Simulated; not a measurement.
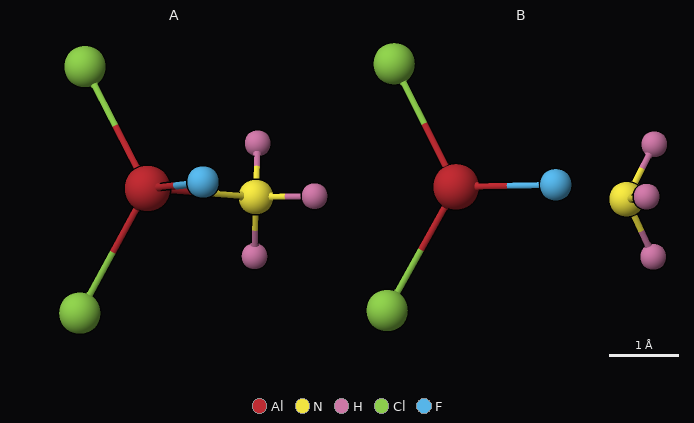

Two geometries of AlNH$_{3}$Cl$_{2}$F, drawn at one scale. One is the start of a relaxation, the other its converged end. Style: ball-and-stick. Shown at a tilt.

Method: RKS PBE0-D4/def2-SVP. Set-up: no spin polarisation; force threshold 0.03 eV/Å; at most 50 steps.

Q: Which geometry has the lower energy?

A: Structure A is the relaxed one. The run was meant to prepare an end point of a later path (reaction) calculation, from a guessed geometry; whether the relaxed structure still is that end point isn't judged here. The atom that moves furthest after the best rigid fit is an H atom (0.79 Å). Largest moves by element: H 0.79 Å, Cl 0.75 Å, Al 0.61 Å, N 0.51 Å, F 0.41 Å. Among the contacts that change: Al–N 3.093 → 2.007 Å, Al–Cl 2.077 → 2.116 Å, H–N 1.038 → 1.022 Å, Al–F 1.679 → 1.673 Å. New bonds form, among them: Al–N (3.09 → 2.01 Å). Bond angles that change, for instance: Cl–Al–Cl 121.7° → 117.6°, Cl–Al–F 118.8° → 116.3°, Cl–Al–F 118.4° → 116.3°. Over 9 geometry steps the energy falls by 32.0 kcal/mol. Largest force component: 1 eV/Å at the start, 0.016 eV/Å at the end.

The PBE0-D4/def2-SVP relaxation behind this (8 atoms in its input) took 17 s on 2 threads of Intel Xeon 6975P-C (Granite Rapids), with a peak memory of 0.22 GiB. The command was `dft run input.yaml --threads 2 --pin off --max-ram 3072MiB --backend cpu --events-out ev --progress --plain --runs-dir out`. The host was shared, so the time is rough. The program was a development build.
